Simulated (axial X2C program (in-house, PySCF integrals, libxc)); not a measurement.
# Relativistic diatomic calculation for BiBr

BiBr, single determinant with M_S = 0 and |Λ| = 0 (not the lowest found). Computed at this level: PBE0, spin-free X2C-1e, Bi dyall-cv3z, Br dyall-cv3z (cores contracted) (axial X2C program (in-house, PySCF integrals, libxc)).

## Input
```
{"zs": [83, 35], "q": 0, "bas": ["dyall-cv3z", "dyall-cv3z"], "levels": ["PBE0", "HF", "PBEsol"], "cc": true, "r0": 2.65, "thr": -1.0, "nmax": 90, "npts": 10, "nst": 2, "ntry": 6}
```

The line is the task of a batch: nuclear charges, charge, bases, the levels to run, a first guess of the distance and further settings. This report covers PBE0 without spin-orbit coupling. The log is that of the reference distance 2.64 Å.

The run was one of a batch that the task file lists, launched with:
```bash
python <driver script> task.json out
```

## Output
```
spin-free X2C-1e  PBE0
basis functions 257  fitting functions 1434  grid points 5807
iter        total energy     max residual
   1     -24141.473793616     1.80e+00
   2     -24141.486605880     6.18e-04
   3     -24141.486607954     1.21e-03
   4     -24141.486611845     1.20e-04
   5     -24141.486611866     1.28e-04
   6     -24141.486612087     2.44e-05
   7     -24141.486612091     1.90e-05
converged
one-electron -34224.68568166  Coulomb 9997.09560023  exact exchange -122.16330434  xc functional -374.02860425  nuclear repulsion 582.29537793
```

## The points of the curve

```csv
R (Å),E (hartree),"dipole (D; origin at the first atom, positive when the second is positive)",highest filled (eV),lowest empty (eV)
2.297,−24141.466030,−0.98,−5.11,−3.40
2.402,−24141.480886,−1.53,−5.28,−3.56
2.482,−24141.486121,−1.94,−5.40,−3.68
2.561,−24141.487711,−2.34,−5.52,−3.79
2.640,−24141.486612,−2.74,−5.63,−3.89
2.732,−24141.482904,−3.19,−5.76,−4.01
2.825,−24141.477409,−3.64,−5.88,−4.13
2.944,−24141.468735,−4.18,−6.03,−4.26
3.089,−24141.456923,−4.82,−6.19,−4.42
```

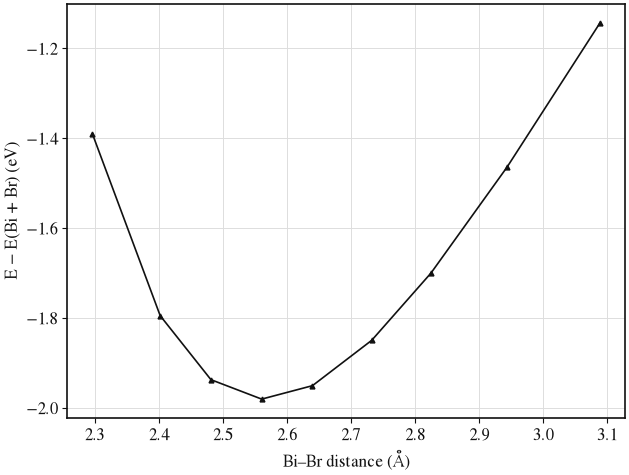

**Figure 1.** Energy at 9 bond lengths, for one set of occupations held fixed; the line joins the points. A polynomial of degree 6 through 9 points gives rₑ = 2.564 Å, ωₑ = 233.0 cm⁻¹, ωₑxₑ = 0.47 cm⁻¹ and Bₑ = 0.04476 cm⁻¹. The minimum lies 1.98 eV below Bi + Br, each computed as one determinant at the same level.

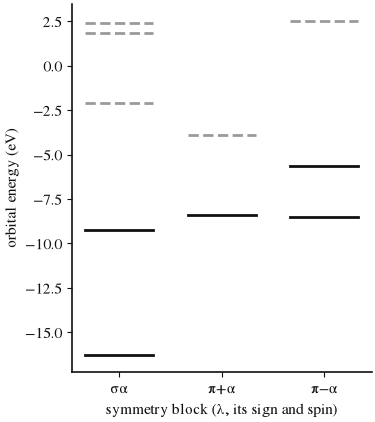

**Figure 2.** Orbital energies near the frontier at 2.64 Å, filled (solid) and empty (dashed); a label such as π−α means λ = −1 and α spin, and the β levels equal the α ones. The highest filled orbital (π−α; 88 % Bi p, 10 % Br p) lies at −5.63 eV, the lowest empty one (π+α; 91 % Bi p, 8 % Br p) at −3.89 eV.

## Results in brief

```
                    quantity                                                                 value
                     outcome                                                             converged
              bond length rₑ                                                               2.564 Å
                          ωₑ                                                            233.0 cm⁻¹
       energy at the minimum                                                  −24141.48771 hartree
   depth below the fragments                                                               1.98 eV
largest ⟨S²⟩ along the curve                                                                  1.00
                    hardware  1 thread of Arm Neoverse V1, 24 GiB of memory available, shared host
                   wall time                                                                   7 s
                 peak memory                                                              0.89 GiB
```

## Notes

⟨S²⟩ reaches 1.00 where a pure state of this multiplicity has 0.00, so the determinant is spin-contaminated. To bear in mind: 9 of the 10 points asked for were kept.
